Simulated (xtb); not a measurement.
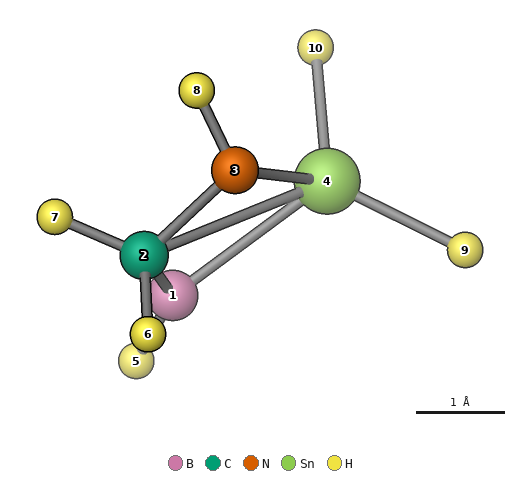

Fig. 1: The starting structure (ball-and-stick view, seen at a tilt; atoms are numbered from 1 in the order of the input). Sticks mark near contacts.

CH6BNSn: geometry relaxation (part 1 of 5)

- system: CH6BNSn
- method: GFN2-xTB (xtb 6.7.1)

The geometry: force field.

Input file (coord)
```
$coord
      0.078612606784      0.105635690367     -2.396550671250  b
      1.889537152013     -1.108702317318     -0.401755774095  c
      0.868896072103     -0.466573380170      2.090981956898  n
     -1.929221400630      1.616093781780      0.899698607934  sn
     -0.178768091390      0.322009331636     -4.672536815750  h
      3.820270333543     -0.274010288071     -0.641184074086  h
      2.004432500391     -3.179464204683     -0.686915446301  h
      0.256813780337     -2.074163394389      2.923595287409  h
     -1.686580566228      4.879461826396      1.465104664422  h
     -4.967145118579      0.083147949484      1.425231443193  h
$end
```

Hardware: 1 thread of Intel Xeon (Granite Rapids), 128 GiB of memory available, shared host.

Run as:
```bash
xtb coord --json --gfn 2 --ohess -u 0 --parallel 1 | tee xtb.out
```

Log
```
* xtb version 6.7.1
   ID    Z sym.   atoms
    1    5 b      1
    2    6 c      2
    3    7 n      3
    4   50 sn     4
    5    1 h      5-10

           -------------------------------------------------
          |                Calculation Setup                |
           -------------------------------------------------

          program call               : xtb coord --json --gfn 2 --ohess -u 0 --parallel 1
          coordinate file            : coord
          omp threads                :                     1

           -------------------------------------------------
          |                 G F N 2 - x T B                 |
           -------------------------------------------------

      * Hamiltonian:
        H0-scaling (s, p, d)           1.850000    2.230000    2.230000
        zeta-weighting                 0.500000
      * Dispersion:
        s8                             2.700000
        a1                             0.520000
        a2                             5.000000
        s9                             5.000000
      * Repulsion:
        kExp                           1.500000    1.000000
        rExp                           1.000000
      * Coulomb:
        alpha                          2.000000
        third order                    shell-resolved
        anisotropic                    true
        a3                             3.000000
        a5                             4.000000
        cn-shift                       1.200000
        cn-exp                         4.000000
        max-rad                        5.000000

          ...................................................
          :                      SETUP                      :
          :.................................................:
          :  # basis functions                  28          :
          :  # atomic orbitals                  27          :
          :  # shells                           15          :
          :  # electrons                        22          :
          :  max. iterations                   250          :
          :  Hamiltonian                  GFN2-xTB          :
          :  restarted?                      false          :
          :  GBSA solvation                  false          :
          :  PC potential                    false          :
          :  electronic temp.          300.0000000     K    :
          :  accuracy                    1.0000000          :
          :  -> integral cutoff          0.2500000E+02      :
          :  -> integral neglect         0.1000000E-07      :
          :  -> SCF convergence          0.1000000E-05 Eh   :
          :  -> wf. convergence          0.1000000E-03 e    :
          :  Broyden damping             0.4000000          :
          :  net charge                          0          :
          :  unpaired electrons                  0          :
          ...................................................

 iter      E             dE          RMSdq      gap      omega  full diag
   1    -10.4120881 -0.104121E+02  0.107E+01    1.72       0.0  T
   2     -8.3004488  0.211164E+01  0.201E+01    0.79       1.0  T
   3    -11.3088081 -0.300836E+01  0.105E+01    2.64       1.0  T
   4    -11.3240936 -0.152855E-01  0.108E+01    1.36       1.0  T
   5    -11.2363932  0.877004E-01  0.109E+01    1.20       1.0  T
   6     -9.3654701  0.187092E+01  0.168E+01    0.88       1.0  T
   7    -11.1416019 -0.177613E+01  0.624E+00    0.72       1.0  T
   8    -11.3064645 -0.164863E+00  0.428E+00    0.74       1.0  T
   9    -11.3296367 -0.231722E-01  0.400E+00    0.73       1.0  T
  10    -11.4116308 -0.819941E-01  0.156E+00    1.38       1.0  T
  11    -11.4204988 -0.886803E-02  0.134E+00    1.43       1.0  T
  12    -11.4233235 -0.282461E-02  0.102E+00    1.50       1.0  T
  13    -11.4271967 -0.387327E-02  0.149E-01    1.76       1.0  T
  14    -11.4269541  0.242618E-03  0.255E-01    1.70       1.0  T
  15    -11.4271846 -0.230448E-03  0.116E-01    1.74       1.0  T
  16    -11.4272114 -0.268859E-04  0.647E-02    1.76       1.0  T
  17    -11.4272249 -0.134644E-04  0.335E-02    1.77       1.0  T
  18    -11.4272280 -0.304730E-05  0.171E-02    1.77       1.9  T
  19    -11.4272290 -0.107986E-05  0.169E-03    1.78      18.7  T
  20    -11.4272290 -0.106170E-07  0.741E-04    1.78      42.7  T
  21    -11.4272290 -0.169174E-08  0.135E-04    1.78     233.6  T

   *** convergence criteria satisfied after 21 iterations ***

         #    Occupation            Energy/Eh            Energy/eV
      -------------------------------------------------------------
         1        2.0000           -0.7761575             -21.1203
       ...           ...                  ...                  ...
         5        2.0000           -0.5048292             -13.7371
         6        2.0000           -0.4898469             -13.3294
         7        2.0000           -0.4665174             -12.6946
         8        2.0000           -0.4406231             -11.9900
         9        2.0000           -0.4228939             -11.5075
        10        2.0000           -0.3816056             -10.3840
        11        2.0000           -0.3565349              -9.7018 (HOMO)
        12                         -0.2912334              -7.9249 (LUMO)
        13                         -0.2296797              -6.2499
        14                         -0.1511678              -4.1135
        15                         -0.0811982              -2.2095
        16                         -0.0679752              -1.8497
       ...                                ...                  ...
        27                          0.7636697              20.7805
      -------------------------------------------------------------
                  HL-Gap            0.0653015 Eh            1.7769 eV
             Fermi-level           -0.3238841 Eh           -8.8133 eV

 SCC (total)                   0 d,  0 h,  0 min,  0.004 sec
 SCC setup                      ...        0 min,  0.000 sec (  1.327%)
 Dispersion                     ...        0 min,  0.000 sec (  0.705%)
 classical contributions        ...        0 min,  0.000 sec (  0.290%)
 integral evaluation            ...        0 min,  0.001 sec ( 12.098%)
 iterations                     ...        0 min,  0.003 sec ( 61.879%)
 molecular gradient             ...        0 min,  0.001 sec ( 22.560%)
 printout                       ...        0 min,  0.000 sec (  1.020%)

         :::::::::::::::::::::::::::::::::::::::::::::::::::::
         ::                     SUMMARY                     ::
         :::::::::::::::::::::::::::::::::::::::::::::::::::::
         :: total energy             -11.336574447990 Eh    ::
         :: gradient norm              0.092096482512 Eh/a0 ::
         :: HOMO-LUMO gap              1.776945129172 eV    ::
         ::.................................................::
         :: SCC energy               -11.427224220953 Eh    ::
         :: -> isotropic ES            0.030338811390 Eh    ::
         :: -> anisotropic ES          0.002828128741 Eh    ::
         :: -> anisotropic XC          0.007817657191 Eh    ::
         :: -> dispersion             -0.005581705519 Eh    ::
         :: repulsion energy           0.090649772964 Eh    ::
         :: add. restraining           0.000000000000 Eh    ::
         :: total charge               0.000000000000 e     ::
         :::::::::::::::::::::::::::::::::::::::::::::::::::::

      -----------------------------------------------------------
     |                   =====================                   |
     |                        A N C O P T                        |
     |                   =====================                   |
     |               Approximate Normal Coordinate               |
     |                Rational Function Optimizer                |
      -----------------------------------------------------------
      -----------------------------------------------------------
     |                   =====================                   |
     |                        A N C O P T                        |
     |                   =====================                   |
     |               Approximate Normal Coordinate               |
     |                Rational Function Optimizer                |
      -----------------------------------------------------------

          ...................................................
          :                      SETUP                      :
          :.................................................:
          :   optimization level            normal          :
          :   max. optcycles                   200          :
          :   ANC micro-cycles                  20          :
          :   degrees of freedom                24          :
          :.................................................:
          :   RF solver                   davidson          :
          :   write xtbopt.log                true          :
          :   linear?                        false          :
          :   energy convergence         0.5000000E-05 Eh   :
          :   grad. convergence          0.1000000E-02 Eh/α :
          :   maxmium RF displ.          1.0000000          :
          :   Hlow (freq-cutoff)         0.1000000E-01      :
          :   Hmax (freq-cutoff)         5.0000000          :
          :   S6 in model hess.         20.0000000          :
          ...................................................

generating ANC from exact Hessian ...
Using Lindh-Hessian (1995)
 Shifting diagonal of input Hessian by    9.2089631105553901E-003
 Lowest  eigenvalues of input Hessian
    0.000000    0.000000    0.000000    0.000000    0.000000    0.000000
    0.010000    0.010556    0.010993    0.011494    0.015652    0.027252
    0.033748    0.049703    0.058955    0.065473    0.082721    0.097230
 Highest eigenvalues
    0.523612    0.619386    0.997465    1.036871    1.126537    1.298585

........................................................................
.............................. CYCLE    1 ..............................
........................................................................

 iter      E             dE          RMSdq      gap      omega  full diag
   1    -11.4272290 -0.114272E+02  0.179E-04    1.78       0.0  T
   2    -11.4272290  0.138058E-10  0.268E-04    1.78     118.2  T
   3    -11.4272290 -0.285478E-10  0.246E-04    1.78     128.6  T
     SCC iter.                  ...        0 min,  0.001 sec
     gradient                   ...        0 min,  0.001 sec
 * total energy  :   -11.3365744 Eh     change        0.3889511E-10 Eh
   gradient norm :     0.0920780 Eh/α   predicted     0.0000000E+00 (-100.00%)
   displ. norm   :     0.5412569 α      lambda       -0.2864061E-01
   maximum displ.:     0.3912715 α      in ANC's #2, #12, #13, ...

........................................................................
.............................. CYCLE    2 ..............................
........................................................................

 iter      E             dE          RMSdq      gap      omega  full diag
   1    -11.4420738 -0.114421E+02  0.266E+00    1.68       0.0  T
   2    -11.4430262 -0.952402E-03  0.120E+00    1.00       1.0  T
   3    -11.4402031  0.282314E-02  0.152E+00    1.51       1.0  T
   4    -11.4453048 -0.510166E-02  0.528E-01    1.24       1.0  T
   5    -11.4455963 -0.291525E-03  0.179E-01    1.21       1.0  T
   6    -11.4456391 -0.427681E-04  0.176E-01    1.23       1.0  T
   7    -11.4456719 -0.328817E-04  0.410E-02    1.21       1.0  T
   8    -11.4456739 -0.199639E-05  0.104E-02    1.21       3.0  T
   9    -11.4456740 -0.343172E-07  0.527E-03    1.21       6.0  T
  10    -11.4456740 -0.392211E-07  0.787E-04    1.21      40.2  T
  11    -11.4456740  0.439080E-09  0.608E-04    1.21      52.0  T
     SCC iter.                  ...        0 min,  0.001 sec
     gradient                   ...        0 min,  0.001 sec
 * total energy  :   -11.3544240 Eh     change       -0.1784953E-01 Eh
   gradient norm :     0.0320927 Eh/α   predicted    -0.1851555E-01 (   3.73%)
   displ. norm   :     0.4771301 α      lambda       -0.8000381E-02
   maximum displ.:     0.3454739 α      in ANC's #2, #4, #3, ...

........................................................................
.............................. CYCLE    3 ..............................
........................................................................

 iter      E             dE          RMSdq      gap      omega  full diag
   1    -11.4539998 -0.114540E+02  0.176E+00    1.23       0.0  T
   2    -11.4541673 -0.167520E-03  0.963E-01    1.17       1.0  T
   3    -11.4537376  0.429791E-03  0.477E-01    1.22       1.0  T
   4    -11.4541286 -0.391020E-03  0.134E-01    1.17       1.0  T
   5    -11.4542062 -0.776093E-04  0.466E-02    1.19       1.0  T
   6    -11.4542057  0.483881E-06  0.127E-02    1.18       2.5  T
   7    -11.4542066 -0.939121E-06  0.128E-02    1.19       2.5  T
   8    -11.4542068 -0.140583E-06  0.343E-03    1.19       9.2  T
   9    -11.4542068 -0.713802E-08  0.133E-03    1.19      23.8  T
  10    -11.4542068 -0.182079E-08  0.462E-04    1.19      68.5  T
  11    -11.4542068 -0.239735E-09  0.227E-04    1.19     139.4  T
     SCC iter.                  ...        0 min,  0.001 sec
     gradient                   ...        0 min,  0.001 sec
 * total energy  :   -11.3590916 Eh     change       -0.4667613E-02 Eh
   gradient norm :     0.0150230 Eh/α   predicted    -0.4910842E-02 (   5.21%)
   displ. norm   :     0.3779205 α      lambda       -0.2222222E-02
   maximum displ.:     0.3194546 α      in ANC's #2, #5, #1, ...

........................................................................
.............................. CYCLE    4 ..............................
........................................................................
```

Run time: the xtb run behind this (10 atoms in its input) took 0.22 s on one thread of Intel Xeon 6975P-C (Granite Rapids). The machine was shared with other jobs, which can slow a run.
